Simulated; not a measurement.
Run report: AlH2O2F, molecular dynamics (part 1 of 2)

- system: AlH2O2F
- method: RKS B3LYP-D4/STO-3G

It belongs to a series of runs on one base structure; here: dynamics from the start. Figures and captions count atoms from 1; the log counts them from 0 in places.

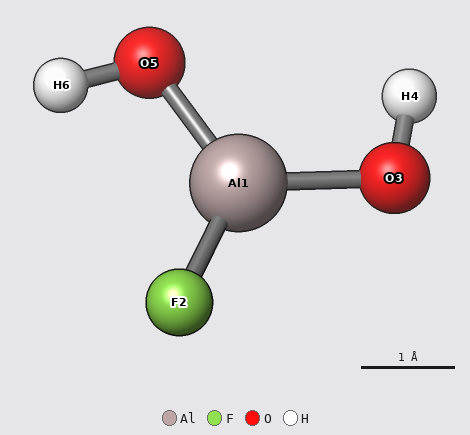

Figure 1. The structure as given in the input (ball-and-stick view, seen at a tilt; atoms are numbered from 1 in the order of the input). Sticks mark near contacts. Bond lengths as drawn: Al–F 1.63 Å, Al–O 1.71 Å and H–O 1.02 Å.

## The input
```yaml
crystal:
  periodic: [false, false, false]
  atoms:
    - { symbol: Al, position_ang: [0.056022, -0.205788, 0.062231] }
    - { symbol: F, position_ang: [-0.210831, 0.163479, 1.630942] }
    - { symbol: O, position_ang: [1.662876, -0.264571, -0.508353] }
    - { symbol: H, position_ang: [1.579924, -0.509854, -1.498827] }
    - { symbol: O, position_ang: [-1.220092, -0.536001, -1.027139] }
    - { symbol: H, position_ang: [-2.0777, -0.445865, -0.475254] }
basis:
  gaussian: { orbitals: STO-3G }
hamiltonian:
  xc: b3lyp
  dispersion: d4
md:
  timestep: 1.0
  n_steps: 100
  ensemble: nve
  temperature: 1000.0
  initial_velocities: maxwell_boltzmann
  seed: 479635
```

Hardware: 1 thread of Arm Neoverse N1, 24 GiB of memory available, shared host.

Launched with:
```bash
dft run input.yaml --threads 1 --pin off --max-ram 2048MiB --backend cpu --events-out ev --progress --plain --runs-dir out
```

## What the program printed
```
Engine: dft, aarch64-unknown-linux-gnu
Functional definition: B3LYP
  parameter a0 = 0.2
  parameter ax = 0.72
  parameter ac = 0.81
  exchange = (1 - a0 - ax)*slater_x + ax*b88_x + a0*exact_x
  correlation = (1 - ac)*vwn_rpa_c + ac*lyp_c
362 factors; integrals over basis functions are off by at most 2.5e-5 eV
mean field evaluation 1: about -13261.6887 eV, gradient 3.6e1 eV
mean field evaluation 2: about -13259.1908 eV, gradient 4.8e1 eV
mean field evaluation 4: about -13266.2452 eV, gradient 1.7e0 eV
mean field evaluation 8: about -13266.2403 eV, gradient 4.7e-2 eV
mean field -13266.24033699 eV, -487.5253402036 hartree, gradient 1.3e-5 eV, S^2 0.000000; 0 other end points of the search recorded, 0 dependent functions left out
the calculation of the forces begins
reference -13266.24048387 eV, -487.5253456013 hartree; 20, 20 occupied and 6, 6 virtual orbitals, 362 factors
md step     0: t =     0.00 fs  T =  1000.0 K  F+E_penalty+E_count = -13266.37344848 eV  E_kin = 0.517040 eV  conserved = -13265.85640848 eV  (22 SCF iters)
these checks for a lower state are left out or cut short: starts, cluster_reference, orbital_swaps, neighbouring_geometries, increment
362 factors; integrals over basis functions are off by at most 2.7e-5 eV
mean field evaluation 16: about -13266.2483 eV, gradient 1.7e-2 eV
mean field -13266.23335787 eV, -487.5250837257 hartree, gradient 1.3e-5 eV, S^2 0.000000; 0 other end points of the search recorded, 0 dependent functions left out
the calculation of the forces begins
reference -13266.23350385 eV, -487.5250890904 hartree; 20, 20 occupied and 6, 6 virtual orbitals, 362 factors
md step     1: t =     1.00 fs  T =   985.1 K  F+E_penalty+E_count = -13266.36582894 eV  E_kin = 0.509315 eV  conserved = -13265.85651406 eV  (24 SCF iters, 3 dispersion substeps)
[... from here on the SCF iterations and repeated set-up lines of each step are left out, up to the last step ...]
md step     2: t =     2.00 fs  T =   942.9 K  F+E_penalty+E_count = -13266.34377683 eV  E_kin = 0.487510 eV  conserved = -13265.85626683 eV  (24 SCF iters, 3 dispersion substeps)
md step     3: t =     3.00 fs  T =   882.1 K  F+E_penalty+E_count = -13266.31199028 eV  E_kin = 0.456062 eV  conserved = -13265.85592811 eV  (26 SCF iters, 3 dispersion substeps)
md step     4: t =     4.00 fs  T =   813.1 K  F+E_penalty+E_count = -13266.27614342 eV  E_kin = 0.420384 eV  conserved = -13265.85575930 eV  (25 SCF iters, 3 dispersion substeps)
md step     5: t =     5.00 fs  T =   741.3 K  F+E_penalty+E_count = -13266.23894071 eV  E_kin = 0.383270 eV  conserved = -13265.85567071 eV  (25 SCF iters, 3 dispersion substeps)
md step     6: t =     6.00 fs  T =   669.4 K  F+E_penalty+E_count = -13266.20149275 eV  E_kin = 0.346106 eV  conserved = -13265.85538641 eV  (25 SCF iters, 3 dispersion substeps)
md step     7: t =     7.00 fs  T =   604.5 K  F+E_penalty+E_count = -13266.16747856 eV  E_kin = 0.312534 eV  conserved = -13265.85494447 eV  (24 SCF iters, 3 dispersion substeps)
md step     8: t =     8.00 fs  T =   557.1 K  F+E_penalty+E_count = -13266.14282261 eV  E_kin = 0.288060 eV  conserved = -13265.85476276 eV  (25 SCF iters, 3 dispersion substeps)
md step     9: t =     9.00 fs  T =   532.1 K  F+E_penalty+E_count = -13266.13009527 eV  E_kin = 0.275113 eV  conserved = -13265.85498246 eV  (25 SCF iters, 3 dispersion substeps)
md step    10: t =    10.00 fs  T =   524.8 K  F+E_penalty+E_count = -13266.12656859 eV  E_kin = 0.271327 eV  conserved = -13265.85524198 eV  (25 SCF iters, 3 dispersion substeps)
md step    11: t =    11.00 fs  T =   529.3 K  F+E_penalty+E_count = -13266.12897490 eV  E_kin = 0.273657 eV  conserved = -13265.85531838 eV  (25 SCF iters, 3 dispersion substeps)
md step    12: t =    12.00 fs  T =   543.6 K  F+E_penalty+E_count = -13266.13644922 eV  E_kin = 0.281039 eV  conserved = -13265.85541053 eV  (25 SCF iters, 3 dispersion substeps)
md step    13: t =    13.00 fs  T =   564.5 K  F+E_penalty+E_count = -13266.14757273 eV  E_kin = 0.291848 eV  conserved = -13265.85572461 eV  (24 SCF iters, 3 dispersion substeps)
md step    14: t =    14.00 fs  T =   582.6 K  F+E_penalty+E_count = -13266.15732571 eV  E_kin = 0.301209 eV  conserved = -13265.85611646 eV  (25 SCF iters, 3 dispersion substeps)
md step    15: t =    15.00 fs  T =   586.2 K  F+E_penalty+E_count = -13266.15931583 eV  E_kin = 0.303082 eV  conserved = -13265.85623381 eV  (25 SCF iters, 3 dispersion substeps)
md step    16: t =    16.00 fs  T =   570.4 K  F+E_penalty+E_count = -13266.15096722 eV  E_kin = 0.294927 eV  conserved = -13265.85604064 eV  (24 SCF iters, 3 dispersion substeps)
md step    17: t =    17.00 fs  T =   538.5 K  F+E_penalty+E_count = -13266.13430144 eV  E_kin = 0.278411 eV  conserved = -13265.85589081 eV  (23 SCF iters, 3 dispersion substeps)
md step    18: t =    18.00 fs  T =   494.0 K  F+E_penalty+E_count = -13266.11133294 eV  E_kin = 0.255437 eV  conserved = -13265.85589597 eV  (25 SCF iters, 3 dispersion substeps)
md step    19: t =    19.00 fs  T =   438.6 K  F+E_penalty+E_count = -13266.08252614 eV  E_kin = 0.226771 eV  conserved = -13265.85575552 eV  (25 SCF iters, 3 dispersion substeps)
md step    20: t =    20.00 fs  T =   377.5 K  F+E_penalty+E_count = -13266.05056118 eV  E_kin = 0.195167 eV  conserved = -13265.85539423 eV  (26 SCF iters, 3 dispersion substeps)
md step    21: t =    21.00 fs  T =   321.0 K  F+E_penalty+E_count = -13266.02111339 eV  E_kin = 0.165989 eV  conserved = -13265.85512428 eV  (26 SCF iters, 3 dispersion substeps)
md step    22: t =    22.00 fs  T =   276.9 K  F+E_penalty+E_count = -13265.99832278 eV  E_kin = 0.143171 eV  conserved = -13265.85515193 eV  (27 SCF iters, 3 dispersion substeps)
md step    23: t =    23.00 fs  T =   244.8 K  F+E_penalty+E_count = -13265.98186374 eV  E_kin = 0.126589 eV  conserved = -13265.85527476 eV  (27 SCF iters, 3 dispersion substeps)
md step    24: t =    24.00 fs  T =   222.1 K  F+E_penalty+E_count = -13265.97000029 eV  E_kin = 0.114818 eV  conserved = -13265.85518194 eV  (27 SCF iters, 3 dispersion substeps)
md step    25: t =    25.00 fs  T =   210.8 K  F+E_penalty+E_count = -13265.96400960 eV  E_kin = 0.109009 eV  conserved = -13265.85500019 eV  (27 SCF iters, 3 dispersion substeps)
md step    26: t =    26.00 fs  T =   215.0 K  F+E_penalty+E_count = -13265.96627848 eV  E_kin = 0.111140 eV  conserved = -13265.85513837 eV  (26 SCF iters, 3 dispersion substeps)
md step    27: t =    27.00 fs  T =   230.5 K  F+E_penalty+E_count = -13265.97467758 eV  E_kin = 0.119162 eV  conserved = -13265.85551510 eV  (26 SCF iters, 3 dispersion substeps)
md step    28: t =    28.00 fs  T =   247.6 K  F+E_penalty+E_count = -13265.98371135 eV  E_kin = 0.128029 eV  conserved = -13265.85568185 eV  (27 SCF iters, 3 dispersion substeps)
md step    29: t =    29.00 fs  T =   261.5 K  F+E_penalty+E_count = -13265.99079234 eV  E_kin = 0.135198 eV  conserved = -13265.85559414 eV  (27 SCF iters, 3 dispersion substeps)
md step    30: t =    30.00 fs  T =   273.6 K  F+E_penalty+E_count = -13265.99703850 eV  E_kin = 0.141456 eV  conserved = -13265.85558233 eV  (26 SCF iters, 3 dispersion substeps)
md step    31: t =    31.00 fs  T =   283.9 K  F+E_penalty+E_count = -13266.00254831 eV  E_kin = 0.146765 eV  conserved = -13265.85578324 eV  (26 SCF iters, 3 dispersion substeps)
md step    32: t =    32.00 fs  T =   287.0 K  F+E_penalty+E_count = -13266.00432804 eV  E_kin = 0.148384 eV  conserved = -13265.85594439 eV  (26 SCF iters, 3 dispersion substeps)
md step    33: t =    33.00 fs  T =   278.8 K  F+E_penalty+E_count = -13265.99995116 eV  E_kin = 0.144151 eV  conserved = -13265.85579987 eV  (26 SCF iters, 3 dispersion substeps)
md step    34: t =    34.00 fs  T =   262.6 K  F+E_penalty+E_count = -13265.99130621 eV  E_kin = 0.135771 eV  conserved = -13265.85553475 eV  (26 SCF iters, 3 dispersion substeps)
md step    35: t =    35.00 fs  T =   245.0 K  F+E_penalty+E_count = -13265.98213939 eV  E_kin = 0.126661 eV  conserved = -13265.85547888 eV  (23 SCF iters, 3 dispersion substeps)
md step    36: t =    36.00 fs  T =   228.4 K  F+E_penalty+E_count = -13265.97361145 eV  E_kin = 0.118099 eV  conserved = -13265.85551210 eV  (25 SCF iters, 3 dispersion substeps)
md step    37: t =    37.00 fs  T =   213.6 K  F+E_penalty+E_count = -13265.96580700 eV  E_kin = 0.110465 eV  conserved = -13265.85534229 eV  (25 SCF iters, 3 dispersion substeps)
md step    38: t =    38.00 fs  T =   206.1 K  F+E_penalty+E_count = -13265.96162706 eV  E_kin = 0.106572 eV  conserved = -13265.85505537 eV  (26 SCF iters, 3 dispersion substeps)
md step    39: t =    39.00 fs  T =   213.9 K  F+E_penalty+E_count = -13265.96553790 eV  E_kin = 0.110586 eV  conserved = -13265.85495216 eV  (26 SCF iters, 3 dispersion substeps)
md step    40: t =    40.00 fs  T =   240.0 K  F+E_penalty+E_count = -13265.97917042 eV  E_kin = 0.124070 eV  conserved = -13265.85510033 eV  (26 SCF iters, 3 dispersion substeps)
md step    41: t =    41.00 fs  T =   280.4 K  F+E_penalty+E_count = -13266.00026068 eV  E_kin = 0.144997 eV  conserved = -13265.85526358 eV  (26 SCF iters, 3 dispersion substeps)
md step    42: t =    42.00 fs  T =   330.5 K  F+E_penalty+E_count = -13266.02614686 eV  E_kin = 0.170892 eV  conserved = -13265.85525460 eV  (26 SCF iters, 3 dispersion substeps)
md step    43: t =    43.00 fs  T =   389.0 K  F+E_penalty+E_count = -13266.05643336 eV  E_kin = 0.201149 eV  conserved = -13265.85528395 eV  (26 SCF iters, 3 dispersion substeps)
md step    44: t =    44.00 fs  T =   453.7 K  F+E_penalty+E_count = -13266.09017634 eV  E_kin = 0.234560 eV  conserved = -13265.85561587 eV  (26 SCF iters, 3 dispersion substeps)
md step    45: t =    45.00 fs  T =   515.4 K  F+E_penalty+E_count = -13266.12251171 eV  E_kin = 0.266482 eV  conserved = -13265.85602926 eV  (26 SCF iters, 3 dispersion substeps)
md step    46: t =    46.00 fs  T =   564.1 K  F+E_penalty+E_count = -13266.14779731 eV  E_kin = 0.291648 eV  conserved = -13265.85614883 eV  (26 SCF iters, 3 dispersion substeps)
md step    47: t =    47.00 fs  T =   597.1 K  F+E_penalty+E_count = -13266.16475998 eV  E_kin = 0.308736 eV  conserved = -13265.85602383 eV  (25 SCF iters, 3 dispersion substeps)
md step    48: t =    48.00 fs  T =   618.3 K  F+E_penalty+E_count = -13266.17563850 eV  E_kin = 0.319664 eV  conserved = -13265.85597426 eV  (25 SCF iters, 3 dispersion substeps)
md step    49: t =    49.00 fs  T =   629.0 K  F+E_penalty+E_count = -13266.18132329 eV  E_kin = 0.325231 eV  conserved = -13265.85609248 eV  (24 SCF iters, 3 dispersion substeps)
md step    50: t =    50.00 fs  T =   626.2 K  F+E_penalty+E_count = -13266.17985578 eV  E_kin = 0.323745 eV  conserved = -13265.85611071 eV  (25 SCF iters, 3 dispersion substeps)
md step    51: t =    51.00 fs  T =   608.4 K  F+E_penalty+E_count = -13266.17037666 eV  E_kin = 0.314575 eV  conserved = -13265.85580131 eV  (25 SCF iters, 3 dispersion substeps)
md step    52: t =    52.00 fs  T =   582.5 K  F+E_penalty+E_count = -13266.15659892 eV  E_kin = 0.301196 eV  conserved = -13265.85540325 eV  (25 SCF iters, 3 dispersion substeps)
md step    53: t =    53.00 fs  T =   558.1 K  F+E_penalty+E_count = -13266.14383451 eV  E_kin = 0.288547 eV  conserved = -13265.85528738 eV  (24 SCF iters, 3 dispersion substeps)
md step    54: t =    54.00 fs  T =   539.5 K  F+E_penalty+E_count = -13266.13425498 eV  E_kin = 0.278944 eV  conserved = -13265.85531139 eV  (21 SCF iters, 3 dispersion substeps)
md step    55: t =    55.00 fs  T =   528.8 K  F+E_penalty+E_count = -13266.12855818 eV  E_kin = 0.273390 eV  conserved = -13265.85516842 eV  (24 SCF iters, 3 dispersion substeps)
md step    56: t =    56.00 fs  T =   531.4 K  F+E_penalty+E_count = -13266.12972183 eV  E_kin = 0.274749 eV  conserved = -13265.85497266 eV  (24 SCF iters, 3 dispersion substeps)
md step    57: t =    57.00 fs  T =   553.2 K  F+E_penalty+E_count = -13266.14105097 eV  E_kin = 0.286011 eV  conserved = -13265.85504007 eV  (23 SCF iters, 3 dispersion substeps)
md step    58: t =    58.00 fs  T =   592.0 K  F+E_penalty+E_count = -13266.16145690 eV  E_kin = 0.306076 eV  conserved = -13265.85538053 eV  (24 SCF iters, 3 dispersion substeps)
md step    59: t =    59.00 fs  T =   637.6 K  F+E_penalty+E_count = -13266.18533114 eV  E_kin = 0.329670 eV  conserved = -13265.85566084 eV  (24 SCF iters, 3 dispersion substeps)
md step    60: t =    60.00 fs  T =   680.5 K  F+E_penalty+E_count = -13266.20755048 eV  E_kin = 0.351854 eV  conserved = -13265.85569684 eV  (25 SCF iters, 3 dispersion substeps)
md step    61: t =    61.00 fs  T =   716.9 K  F+E_penalty+E_count = -13266.22644222 eV  E_kin = 0.370679 eV  conserved = -13265.85576301 eV  (25 SCF iters, 3 dispersion substeps)
md step    62: t =    62.00 fs  T =   743.6 K  F+E_penalty+E_count = -13266.24050988 eV  E_kin = 0.384460 eV  conserved = -13265.85604995 eV  (25 SCF iters, 3 dispersion substeps)
md step    63: t =    63.00 fs  T =   754.1 K  F+E_penalty+E_count = -13266.24611132 eV  E_kin = 0.389877 eV  conserved = -13265.85623467 eV  (26 SCF iters, 3 dispersion substeps)
md step    64: t =    64.00 fs  T =   745.6 K  F+E_penalty+E_count = -13266.24156106 eV  E_kin = 0.385491 eV  conserved = -13265.85606987 eV  (26 SCF iters, 3 dispersion substeps)
md step    65: t =    65.00 fs  T =   724.0 K  F+E_penalty+E_count = -13266.23011011 eV  E_kin = 0.374317 eV  conserved = -13265.85579289 eV  (26 SCF iters, 3 dispersion substeps)
md step    66: t =    66.00 fs  T =   697.4 K  F+E_penalty+E_count = -13266.21630638 eV  E_kin = 0.360593 eV  conserved = -13265.85571380 eV  (26 SCF iters, 3 dispersion substeps)
md step    67: t =    67.00 fs  T =   668.5 K  F+E_penalty+E_count = -13266.20140607 eV  E_kin = 0.345625 eV  conserved = -13265.85578065 eV  (26 SCF iters, 3 dispersion substeps)
md step    68: t =    68.00 fs  T =   635.5 K  F+E_penalty+E_count = -13266.18423171 eV  E_kin = 0.328554 eV  conserved = -13265.85567788 eV  (26 SCF iters, 3 dispersion substeps)
md step    69: t =    69.00 fs  T =   600.8 K  F+E_penalty+E_count = -13266.16595042 eV  E_kin = 0.310627 eV  conserved = -13265.85532304 eV  (25 SCF iters, 3 dispersion substeps)
md step    70: t =    70.00 fs  T =   573.1 K  F+E_penalty+E_count = -13266.15140153 eV  E_kin = 0.296329 eV  conserved = -13265.85507272 eV  (25 SCF iters, 3 dispersion substeps)
md step    71: t =    71.00 fs  T =   559.0 K  F+E_penalty+E_count = -13266.14418822 eV  E_kin = 0.289018 eV  conserved = -13265.85517024 eV  (23 SCF iters, 3 dispersion substeps)
md step    72: t =    72.00 fs  T =   556.7 K  F+E_penalty+E_count = -13266.14318958 eV  E_kin = 0.287829 eV  conserved = -13265.85536009 eV  (26 SCF iters, 3 dispersion substeps)
md step    73: t =    73.00 fs  T =   561.8 K  F+E_penalty+E_count = -13266.14586174 eV  E_kin = 0.290482 eV  conserved = -13265.85537998 eV  (26 SCF iters, 3 dispersion substeps)
md step    74: t =    74.00 fs  T =   573.5 K  F+E_penalty+E_count = -13266.15187647 eV  E_kin = 0.296522 eV  conserved = -13265.85535454 eV  (26 SCF iters, 3 dispersion substeps)
md step    75: t =    75.00 fs  T =   591.6 K  F+E_penalty+E_count = -13266.16141779 eV  E_kin = 0.305903 eV  conserved = -13265.85551480 eV  (26 SCF iters, 3 dispersion substeps)
md step    76: t =    76.00 fs  T =   611.2 K  F+E_penalty+E_count = -13266.17185322 eV  E_kin = 0.316032 eV  conserved = -13265.85582137 eV  (26 SCF iters, 3 dispersion substeps)
md step    77: t =    77.00 fs  T =   623.5 K  F+E_penalty+E_count = -13266.17834669 eV  E_kin = 0.322357 eV  conserved = -13265.85599011 eV  (27 SCF iters, 3 dispersion substeps)
md step    78: t =    78.00 fs  T =   623.0 K  F+E_penalty+E_count = -13266.17799562 eV  E_kin = 0.322096 eV  conserved = -13265.85590007 eV  (26 SCF iters, 3 dispersion substeps)
md step    79: t =    79.00 fs  T =   610.7 K  F+E_penalty+E_count = -13266.17157207 eV  E_kin = 0.315767 eV  conserved = -13265.85580511 eV  (26 SCF iters, 3 dispersion substeps)
md step    80: t =    80.00 fs  T =   588.5 K  F+E_penalty+E_count = -13266.16013777 eV  E_kin = 0.304258 eV  conserved = -13265.85587957 eV  (26 SCF iters, 3 dispersion substeps)
md step    81: t =    81.00 fs  T =   554.9 K  F+E_penalty+E_count = -13266.14280392 eV  E_kin = 0.286925 eV  conserved = -13265.85587858 eV  (26 SCF iters, 3 dispersion substeps)
md step    82: t =    82.00 fs  T =   511.3 K  F+E_penalty+E_count = -13266.11999898 eV  E_kin = 0.264384 eV  conserved = -13265.85561452 eV  (26 SCF iters, 3 dispersion substeps)
md step    83: t =    83.00 fs  T =   465.4 K  F+E_penalty+E_count = -13266.09591426 eV  E_kin = 0.240611 eV  conserved = -13265.85530329 eV  (26 SCF iters, 3 dispersion substeps)
md step    84: t =    84.00 fs  T =   425.7 K  F+E_penalty+E_count = -13266.07534574 eV  E_kin = 0.220127 eV  conserved = -13265.85521879 eV  (25 SCF iters, 3 dispersion substeps)
md step    85: t =    85.00 fs  T =   395.4 K  F+E_penalty+E_count = -13266.05971718 eV  E_kin = 0.204421 eV  conserved = -13265.85529666 eV  (26 SCF iters, 3 dispersion substeps)
md step    86: t =    86.00 fs  T =   373.0 K  F+E_penalty+E_count = -13266.04807342 eV  E_kin = 0.192840 eV  conserved = -13265.85523352 eV  (27 SCF iters, 3 dispersion substeps)
md step    87: t =    87.00 fs  T =   360.6 K  F+E_penalty+E_count = -13266.04145325 eV  E_kin = 0.186466 eV  conserved = -13265.85498719 eV  (27 SCF iters, 3 dispersion substeps)
md step    88: t =    88.00 fs  T =   364.4 K  F+E_penalty+E_count = -13266.04334676 eV  E_kin = 0.188413 eV  conserved = -13265.85493330 eV  (26 SCF iters, 3 dispersion substeps)
md step    89: t =    89.00 fs  T =   385.3 K  F+E_penalty+E_count = -13266.05443396 eV  E_kin = 0.199207 eV  conserved = -13265.85522714 eV  (23 SCF iters, 3 dispersion substeps)
md step    90: t =    90.00 fs  T =   415.8 K  F+E_penalty+E_count = -13266.07050073 eV  E_kin = 0.214997 eV  conserved = -13265.85550357 eV  (26 SCF iters, 3 dispersion substeps)
md step    91: t =    91.00 fs  T =   448.7 K  F+E_penalty+E_count = -13266.08750853 eV  E_kin = 0.231978 eV  conserved = -13265.85553025 eV  (26 SCF iters, 3 dispersion substeps)
md step    92: t =    92.00 fs  T =   482.4 K  F+E_penalty+E_count = -13266.10494653 eV  E_kin = 0.249411 eV  conserved = -13265.85553562 eV  (26 SCF iters, 3 dispersion substeps)
md step    93: t =    93.00 fs  T =   516.1 K  F+E_penalty+E_count = -13266.12260520 eV  E_kin = 0.266836 eV  conserved = -13265.85576914 eV  (26 SCF iters, 3 dispersion substeps)
md step    94: t =    94.00 fs  T =   543.0 K  F+E_penalty+E_count = -13266.13687119 eV  E_kin = 0.280757 eV  conserved = -13265.85611419 eV  (26 SCF iters, 3 dispersion substeps)
md step    95: t =    95.00 fs  T =   553.5 K  F+E_penalty+E_count = -13266.14241600 eV  E_kin = 0.286176 eV  conserved = -13265.85624043 eV  (26 SCF iters, 3 dispersion substeps)
md step    96: t =    96.00 fs  T =   543.4 K  F+E_penalty+E_count = -13266.13706031 eV  E_kin = 0.280968 eV  conserved = -13265.85609241 eV  (26 SCF iters, 3 dispersion substeps)
md step    97: t =    97.00 fs  T =   515.9 K  F+E_penalty+E_count = -13266.12272062 eV  E_kin = 0.266749 eV  conserved = -13265.85597198 eV  (26 SCF iters, 3 dispersion substeps)
md step    98: t =    98.00 fs  T =   474.6 K  F+E_penalty+E_count = -13266.10137845 eV  E_kin = 0.245408 eV  conserved = -13265.85597038 eV  (26 SCF iters, 3 dispersion substeps)
md step    99: t =    99.00 fs  T =   421.5 K  F+E_penalty+E_count = -13266.07376841 eV  E_kin = 0.217955 eV  conserved = -13265.85581319 eV  (26 SCF iters, 3 dispersion substeps)
these checks for a lower state are left out or cut short: starts, cluster_reference, orbital_swaps, neighbouring_geometries, increment
362 factors; integrals over basis functions are off by at most 3.6e-5 eV
mean field -13265.91429615 eV, -487.5133584238 hartree, gradient 1.6e-5 eV, S^2 0.000000; 0 other end points of the search recorded, 0 dependent functions left out
the calculation of the forces begins
reference -13265.91443732 eV, -487.5133636116 hartree; 20, 20 occupied and 6, 6 virtual orbitals, 362 factors
362 factors; integrals over basis functions are off by at most 3.6e-5 eV
mean field evaluation 800: about -13265.9143 eV, gradient 2.4e-2 eV
mean field -13265.91429615 eV, -487.5133584238 hartree, gradient 1.6e-5 eV, S^2 0.000000; 1 other end points of the search recorded, 0 dependent functions left out
the calculation of the forces begins
reference -13265.91443732 eV, -487.5133636116 hartree; 20, 20 occupied and 6, 6 virtual orbitals, 362 factors
md step   100: t =   100.00 fs  T =   362.7 K  F+E_penalty+E_count = -13266.04294220 eV  E_kin = 0.187531 eV  conserved = -13265.85541147 eV  (23 SCF iters, 3 dispersion substeps)
```

The B3LYP-D4/STO-3G dynamics run behind this (6 atoms in its input) took 2.6 min (wall time) on one thread of Arm Neoverse N1. The machine was shared, so the time is rough. The program was a development build.
